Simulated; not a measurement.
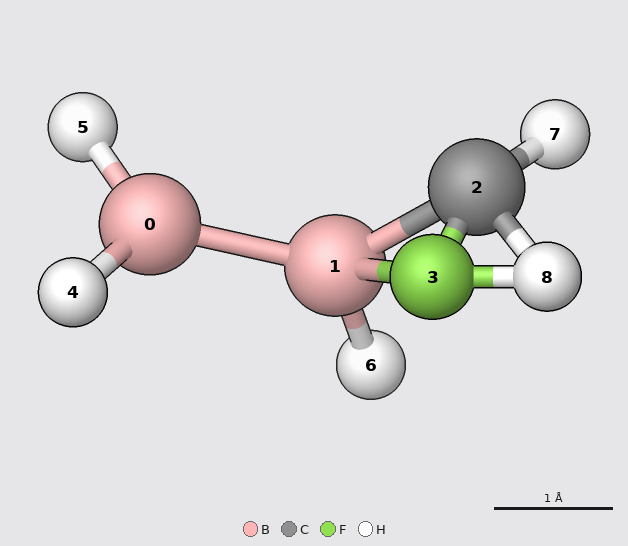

The picture shows the input geometry. Atoms are numbered from 0, in the order of the input.

Input:

```yaml
crystal:
  periodic: [false, false, false]
  atoms:
    - {symbol: B, position_ang: [-0.992202, 1.257453, 0.027037]}
    - {symbol: B, position_ang: [0.413768, 0.415761, -0.016033]}
    - {symbol: C, position_ang: [0.551468, -1.131639, -0.013200]}
    - {symbol: F, position_ang: [0.452514, -0.728176, -0.889821]}
    - {symbol: H, position_ang: [-1.560416, 1.594381, -0.973619]}
    - {symbol: H, position_ang: [-1.491688, 1.602848, 1.060968]}
    - {symbol: H, position_ang: [1.463487, 1.004793, -0.053819]}
    - {symbol: H, position_ang: [1.160464, -1.449790, 0.845827]}
    - {symbol: H, position_ang: [1.103726, -1.458820, -0.906460]}
basis:
  gaussian: {orbitals: def2-SVP}
hamiltonian: {xc: pbe, dispersion: d4}
relax: {f_tol: 0.03, max_steps: 250}
```

It was started with:

```sh
dft run in.yaml --threads 2 --pin off --events-out ev --progress --plain --max-ram 4352MiB
```

Output (its end):

```
904 factors; their error is unknown
mean field -5175.38366179 eV, -190.1918415698 hartree, gradient 1.8e-5 eV, S^2 0.000000; 1 other end points of the search recorded, 0 dependent functions left out
the calculation of the forces begins
reference -5175.38369334 eV, -190.1918427292 hartree; 15, 15 occupied and 66, 66 virtual orbitals, 904 factors
Total energy: -5175.49722865 eV, -190.1960150748 hartree
Atom 0 at    -1.089592     1.152777     0.266053 Å, force    -0.004886     0.010022     0.012536 eV/Å
Atom 1 at     0.381336     0.560401    -0.165016 Å, force     0.005889    -0.007180    -0.003298 eV/Å
Atom 2 at     0.850280    -0.922305    -0.347450 Å, force    -0.014601    -0.014651     0.003555 eV/Å
Atom 3 at     2.167052    -1.089156    -0.762371 Å, force    -0.009565     0.001573     0.002111 eV/Å
Atom 4 at    -1.918177     1.496524    -0.562885 Å, force     0.004086    -0.009344     0.002936 eV/Å
Atom 5 at    -1.385344     1.375111     1.430330 Å, force     0.001636     0.000327    -0.010997 eV/Å
Atom 6 at     1.219591     1.439422    -0.347591 Å, force     0.000122     0.003535    -0.000242 eV/Å
Atom 7 at     0.704413    -1.451135     0.630392 Å, force    -0.001169     0.005858    -0.020848 eV/Å
Atom 8 at     0.171563    -1.454827    -1.060583 Å, force     0.018487     0.009860     0.014246 eV/Å
Dipole moment:    -0.284393    -0.056339     0.090041 e Å
```

The run behind this (9 atoms in its input) took 27 s of wall time on 2 threads of Arm Neoverse V2. The host was shared with other jobs. The program was a development build.
